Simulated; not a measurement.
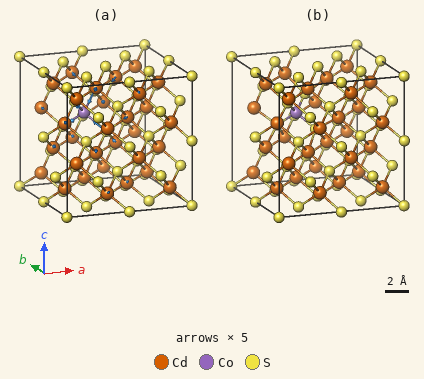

The structure of a defect cell of composition Cd$_{31}$CoS$_{32}$ before (left) and after (right) a relaxation, at one scale. The blue arrows give the displacements, magnified 5 times.

The picture is a ball-and-stick view of the cell of the calculation (origin shifted), seen slightly off an axis.

Level of theory: DFT, PBEsol, PAW, plane waves. (plane-wave cutoff 420 eV; k-point mesh 1 × 1 × 1; mesh shifted by (0.25, 0.25, 0.25); collinear spin; atoms relaxed in a fixed cell; force threshold 0.03 eV/Å; at most 80 steps)

Summarise the run.

After 4 geometry steps the energy has fallen by 1.165 eV per cell of the calculation. The largest force component goes from 1 to 0.021 eV/Å. The atom that moves furthest is an S atom (0.30 Å along [−1 1 1]). Largest moves by element: S 0.30 Å, Cd 0.13 Å, Co 0.03 Å. The cell stays as it was. Some distances before and after: Co–S 2.572 → 2.247 Å, Co–S 2.527 → 2.249 Å, Co–S 2.497 → 2.240 Å, Cd–S 2.461 → 2.544 Å. Bond angles that change, for instance: S–Cd–S 107.1° → 116.0°, S–Cd–S 108.4° → 116.0°, S–Cd–S 109.4° → 116.2°.

Cost: the PBEsol relaxation behind this (64 atoms in its input) took 13 s on one NVIDIA GB200 GPU, with 8 threads of Arm Neoverse V2. Command: `dft run in.yaml --threads 8 --pin off --max-ram 118750MiB --runs-dir r --events-out ev --progress --plain --backend cuda --devices 0, --max-vram 170GiB`. The host was shared, and the program was a development build.
